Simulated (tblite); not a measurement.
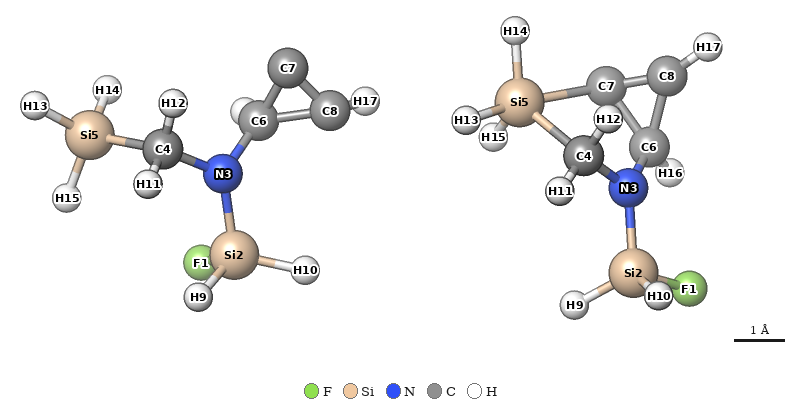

Two geometries of C4H9FNSi2 (multiplicity 2), drawn at one scale. One is the start of a relaxation, the other its converged end. A ball-and-stick model, seen face on.

Theory: tblite, GFN2-xTB geometry optimisation, gas phase. 

Which of the two is the end point?

The right one is the relaxed one. C7 moves most after the best rigid fit: 2.15 Å. Largest moves by element: C 2.15 Å, F 1.96 Å, H 1.92 Å, Si 0.90 Å, N 0.37 Å. Some distances before and after: Si5–C7 4.275 → 2.012 Å, C4–Si5 1.896 → 2.006 Å, C6–C7 1.418 → 1.510 Å, N3–C6 1.487 → 1.409 Å. New bonds form, among them: Si5–C7 (4.28 → 2.01 Å). Bond angles that change, for instance: C7–C8–H17 123.7° → 155.2°, C4–Si5–H13 109.7° → 89.2°, C6–C8–H17 120.7° → 140.6°. Among other motions, torsion angles change about Si2–N3 by about 90°, N3–C6 by about 75°, N3–C4 by about 35°. Over 266 geometry steps the energy falls by 1.962 eV. The run took 2.4 s on 1 thread of Arm Neoverse V1, with other jobs on the host.
